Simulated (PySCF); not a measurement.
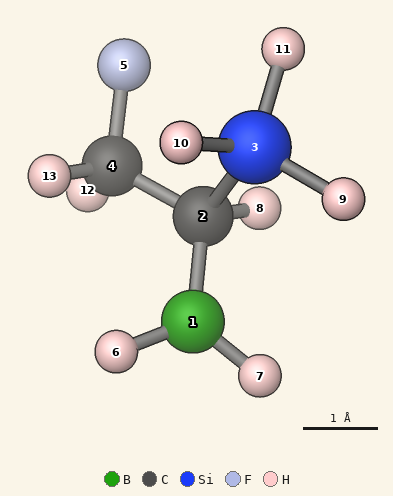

Figure 1. The starting structure (ball-and-stick view, seen at a tilt; atoms are numbered from 1 in the order of the input). Bond lengths as drawn: B–C 1.53 Å, B–H 1.18 to 1.19 Å, C–C 1.48 Å, C–F 1.39 Å, C–H 1.09 to 1.12 Å, C–Si 1.93 Å and H–Si 1.45 to 1.49 Å.

# Geometry relaxation, with input and output: C₂H₈BFSi

C₂H₈BFSi, computed with PBE0-D3(BJ)/def2-SVP geometry optimisation, gas phase (PySCF 2.14.0).

**The input**
```
{"job": {"xc": "PBE0", "basis": "def2-SVP", "d3": "d3bj", "grid": 1, "shake": 0.01, "kind": "geom"}, "charge": 0, "multiplicity": 1}
B      0.176370     1.625540    -0.236230
C     -0.264690     0.297390     0.378480
Si     1.306830    -0.808590     0.248620
C     -1.372580    -0.419820    -0.298840
F     -1.502100    -1.740630     0.125550
H     -0.073670     1.884780    -1.368680
H      0.748230     2.431140     0.404840
H     -0.452530     0.366420     1.446350
H      2.466010    -0.087490     0.852700
H      1.583910    -1.114130    -1.141080
H      1.061060    -2.031950     1.023290
H     -2.367080     0.038610    -0.055330
H     -1.303960    -0.458170    -1.390000
```

The first line tells a small driver script what to run in PySCF; the rest is the geometry in Å.

Machine: 1 CPU thread, shared host.

Run as:
```bash
OMP_NUM_THREADS=1 python <driver script> task.json out
```

**Output**
```
step   0  E = -494.58144809  max force = 0.038654
step   1  E = -494.58571442  max force = 0.009547
step   2  E = -494.58592685  max force = 0.001494
step   3  E = -494.58596921  max force = 0.000587
step   4  E = -494.58602559  max force = 0.001206
step   5  E = -494.58609443  max force = 0.002039
step   6  E = -494.58618753  max force = 0.002124
step   7  E = -494.58626250  max force = 0.001432
step   8  E = -494.58631679  max force = 0.000538
step   9  E = -494.58632801  max force = 0.000678
step  10  E = -494.58634711  max force = 0.000633
step  11  E = -494.58635966  max force = 0.000628
step  12  E = -494.58636701  max force = 0.000396
optimisation converged
```

**Trajectory as extended XYZ (Å, eV, eV/Å), 8 of the 13 frames kept, from step=0 to step=12**
```
13
Properties=species:S:1:pos:R:3:forces:R:3 step=0 energy=-13458.24670
B     0.1764    1.6255   -0.2362   -0.3875  -0.2057   0.0566
C    -0.2647    0.2974    0.3785    0.4776  -0.1885  -0.3976
Si    1.3068   -0.8086    0.2486   -0.0032   0.5718   0.8567
C    -1.3726   -0.4198   -0.2988   -1.9877  -0.5068   0.1507
F    -1.5021   -1.7406    0.1255    0.3368   0.0966   0.0099
H    -0.0737    1.8848   -1.3687   -0.0155   0.0345  -0.6029
H     0.7482    2.4311    0.4048    0.4736   0.4566   0.4438
H    -0.4525    0.3664    1.4464    0.0827   0.0459   0.6350
H     2.4660   -0.0875    0.8527    0.0513   0.0050  -0.0477
H     1.5839   -1.1141   -1.1411    0.1347  -0.1905  -0.8051
H     1.0611   -2.0320    1.0233   -0.0101  -0.3368   0.1637
H    -2.3671    0.0386   -0.0553    0.5406   0.0143  -0.1607
H    -1.3040   -0.4582   -1.3900    0.3067   0.2036  -0.3023
13
Properties=species:S:1:pos:R:3:forces:R:3 step=2 energy=-13458.36858
B     0.1009    1.6254   -0.2041    0.0204   0.0073  -0.0043
C    -0.3094    0.2636    0.3844   -0.0768  -0.0504   0.0156
Si    1.3379   -0.7301    0.2749    0.0039  -0.0037  -0.0626
C    -1.4154   -0.4955   -0.3210    0.0052   0.0485   0.0244
F    -1.3615   -1.8517   -0.0615    0.0490   0.0209   0.0008
H    -0.1008    1.8795   -1.3721    0.0017  -0.0122  -0.0015
H     0.6931    2.4343    0.4713   -0.0146  -0.0062   0.0117
H    -0.4657    0.3121    1.4781    0.0112  -0.0143  -0.0127
H     2.4648    0.1049    0.7859    0.0028   0.0077   0.0082
H     1.6131   -1.0974   -1.1456   -0.0053  -0.0086   0.0136
H     1.2250   -1.9577    1.1086    0.0107   0.0082   0.0198
H    -2.4045   -0.1380    0.0110   -0.0115   0.0114  -0.0175
H    -1.3426   -0.3537   -1.4127    0.0032  -0.0085   0.0045
13
Properties=species:S:1:pos:R:3:forces:R:3 step=3 energy=-13458.36973
B     0.0983    1.6248   -0.2006    0.0113   0.0035   0.0002
C    -0.3125    0.2622    0.3857   -0.0302   0.0012   0.0019
Si    1.3369   -0.7279    0.2717    0.0153   0.0062  -0.0161
C    -1.4138   -0.4964   -0.3223   -0.0293   0.0284   0.0153
F    -1.3506   -1.8525   -0.0653    0.0143  -0.0028   0.0017
H    -0.0992    1.8772   -1.3699    0.0072  -0.0074   0.0035
H     0.6845    2.4342    0.4792   -0.0106  -0.0007   0.0052
H    -0.4672    0.3081    1.4790    0.0009  -0.0183   0.0038
H     2.4608    0.1155    0.7774    0.0027   0.0001  -0.0049
H     1.6097   -1.1034   -1.1462   -0.0060  -0.0060  -0.0006
H     1.2335   -1.9495    1.1157    0.0075   0.0076   0.0140
H    -2.4064   -0.1431    0.0063    0.0120  -0.0115  -0.0112
H    -1.3393   -0.3534   -1.4133    0.0049  -0.0004  -0.0129
13
Properties=species:S:1:pos:R:3:forces:R:3 step=5 energy=-13458.37314
B     0.0767    1.6239   -0.1713   -0.0087  -0.0297   0.0288
C    -0.3336    0.2521    0.3932    0.0810   0.1049  -0.0021
Si    1.3404   -0.7009    0.2613    0.0115   0.0185   0.0759
C    -1.4049   -0.5158   -0.3390   -0.0437  -0.0660  -0.0582
F    -1.2991   -1.8743   -0.1028   -0.0434  -0.0193  -0.0032
H    -0.0707    1.8688   -1.3493    0.0101   0.0107   0.0025
H     0.6127    2.4407    0.5393    0.0020   0.0165  -0.0104
H    -0.4905    0.2736    1.4858   -0.0382  -0.0231   0.0148
H     2.4538    0.1927    0.7040    0.0064  -0.0041  -0.0382
H     1.5812   -1.1321   -1.1444   -0.0029   0.0030  -0.0195
H     1.3029   -1.8794    1.1709   -0.0080   0.0018  -0.0084
H    -2.4139   -0.1986   -0.0237    0.0256  -0.0213   0.0269
H    -1.3202   -0.3550   -1.4269    0.0082   0.0080  -0.0089
13
Properties=species:S:1:pos:R:3:forces:R:3 step=7 energy=-13458.37771
B     0.0403    1.6201   -0.1108   -0.0058  -0.0257   0.0279
C    -0.3681    0.2313    0.4064    0.0694   0.0469   0.0183
Si    1.3496   -0.6464    0.2547    0.0006   0.0186   0.0570
C    -1.3853   -0.5591   -0.3775   -0.0080  -0.0737  -0.0493
F    -1.2289   -1.9190   -0.1726   -0.0357   0.0075  -0.0028
H    -0.0058    1.8634   -1.2976    0.0000   0.0155  -0.0012
H     0.4818    2.4508    0.6469    0.0129   0.0119  -0.0108
H    -0.5545    0.2041    1.4935   -0.0387  -0.0062  -0.0007
H     2.4450    0.3249    0.5613    0.0010   0.0021  -0.0309
H     1.5344   -1.1674   -1.1280    0.0028   0.0053  -0.0107
H     1.4198   -1.7460    1.2567   -0.0097  -0.0066  -0.0151
H    -2.4135   -0.2964   -0.0772    0.0071   0.0036   0.0163
H    -1.2801   -0.3646   -1.4584    0.0041   0.0007   0.0019
13
Properties=species:S:1:pos:R:3:forces:R:3 step=9 energy=-13458.37949
B     0.0306    1.6134   -0.0724    0.0031   0.0089   0.0002
C    -0.3840    0.2167    0.4140   -0.0136  -0.0349  -0.0013
Si    1.3531   -0.6211    0.2566   -0.0019   0.0014  -0.0122
C    -1.3762   -0.5782   -0.4029    0.0060   0.0113   0.0140
F    -1.2214   -1.9378   -0.2019    0.0062   0.0105   0.0028
H     0.0299    1.8691   -1.2579   -0.0052   0.0009   0.0013
H     0.4395    2.4428    0.7051    0.0029  -0.0052   0.0035
H    -0.5998    0.1651    1.4945    0.0038   0.0012  -0.0028
H     2.4350    0.3852    0.4909   -0.0016   0.0030   0.0042
H     1.5146   -1.1740   -1.1171   -0.0001  -0.0027   0.0043
H     1.4723   -1.6899    1.2861    0.0033  -0.0004   0.0010
H    -2.4103   -0.3214   -0.1185   -0.0055   0.0097  -0.0138
H    -1.2485   -0.3744   -1.4795    0.0025  -0.0035  -0.0012
13
Properties=species:S:1:pos:R:3:forces:R:3 step=10 energy=-13458.38001
B     0.0239    1.6070   -0.0397    0.0067   0.0168  -0.0058
C    -0.3967    0.2031    0.4193   -0.0206  -0.0292  -0.0176
Si    1.3540   -0.6056    0.2558   -0.0023  -0.0026  -0.0210
C    -1.3696   -0.5871   -0.4245   -0.0045   0.0326   0.0203
F    -1.2181   -1.9467   -0.2262    0.0056  -0.0051   0.0045
H     0.0502    1.8779   -1.2218   -0.0053  -0.0047   0.0032
H     0.4131    2.4281    0.7564    0.0002  -0.0067   0.0073
H    -0.6291    0.1320    1.4947    0.0128  -0.0040   0.0027
H     2.4200    0.4282    0.4416   -0.0015   0.0018   0.0127
H     1.5024   -1.1859   -1.1077   -0.0003  -0.0040   0.0047
H     1.5133   -1.6467    1.3079    0.0055   0.0044   0.0057
H    -2.4099   -0.3312   -0.1619   -0.0003   0.0029  -0.0123
H    -1.2186   -0.3774   -1.4968    0.0041  -0.0020  -0.0043
13
Properties=species:S:1:pos:R:3:forces:R:3 step=12 energy=-13458.38055
B     0.0122    1.5888    0.0332    0.0046   0.0092  -0.0047
C    -0.4226    0.1688    0.4244   -0.0011   0.0074  -0.0204
Si    1.3567   -0.5750    0.2526   -0.0045  -0.0077  -0.0023
C    -1.3594   -0.5994   -0.4752   -0.0126   0.0174   0.0019
F    -1.2248   -1.9617   -0.2872   -0.0004  -0.0112  -0.0007
H     0.0832    1.9019   -1.1368   -0.0051  -0.0044   0.0030
H     0.3674    2.3803    0.8738    0.0003  -0.0021   0.0043
H    -0.6812    0.0499    1.4888    0.0083  -0.0102   0.0054
H     2.3756    0.5192    0.3464    0.0000   0.0003   0.0088
H     1.4936   -1.2186   -1.0823    0.0012  -0.0024   0.0002
H     1.6013   -1.5439    1.3560    0.0026   0.0070   0.0049
H    -2.4096   -0.3386   -0.2601    0.0046  -0.0054   0.0027
H    -1.1575   -0.3761   -1.5365    0.0023   0.0021  -0.0032
```

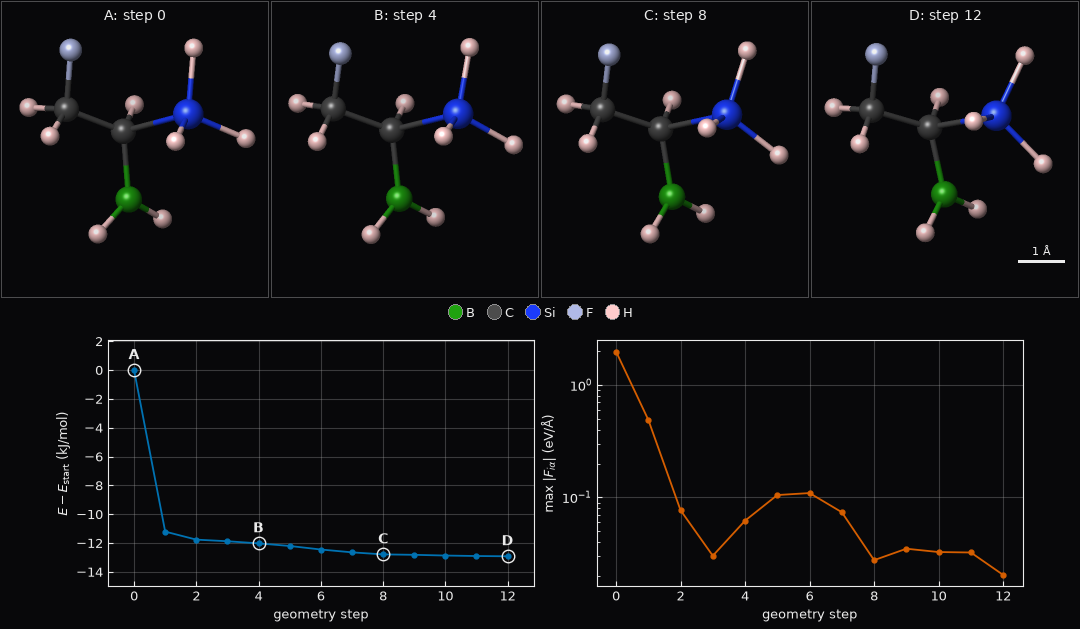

Figure 2. Frames of the relaxation (ball-and-stick view, seen at a tilt) above the curves, on which the letters mark them (steps are counted from 0).

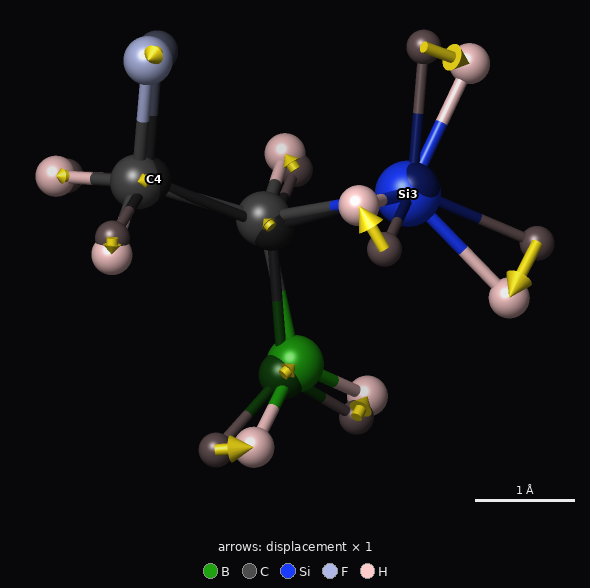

Figure 3. Start (faint) and end (solid) with the displacements as yellow arrows, at true length (ball-and-stick view, seen at a tilt). The two geometries are laid on each other by the best rigid fit. The atom that moves furthest after the best rigid fit is H9 (0.69 Å). Largest moves by element: H 0.69 Å, F 0.23 Å, B 0.18 Å, C 0.13 Å, Si 0.07 Å. Among the contacts that change: Si3–H10 1.450 → 1.488 Å, B1–H7 1.178 → 1.208 Å, C2–C4 1.483 → 1.509 Å, B1–H6 1.188 → 1.213 Å. Among the angles that change: B1–C2–Si3 103.7° → 94.2°, C2–C4–H13 115.2° → 110.9°, F5–C4–H12 103.8° → 107.4°. After 12 geometry steps the energy has fallen by 12.9 kJ/mol. Largest force component: 2 eV/Å at the start, 0.02 eV/Å at the end. (Atoms are counted from 1 in the order of the input.)

**Summary**

| quantity | value |
| --- | --- |
| outcome | converged |
| total energy | −494.586367 hartree |
| dipole moment | 0.68 D |
| point group | C1 |
| wall time | 60 s |
| peak memory | 0.49 GiB |

Hardware used: one thread of Arm Neoverse V1. The machine was shared with other jobs.
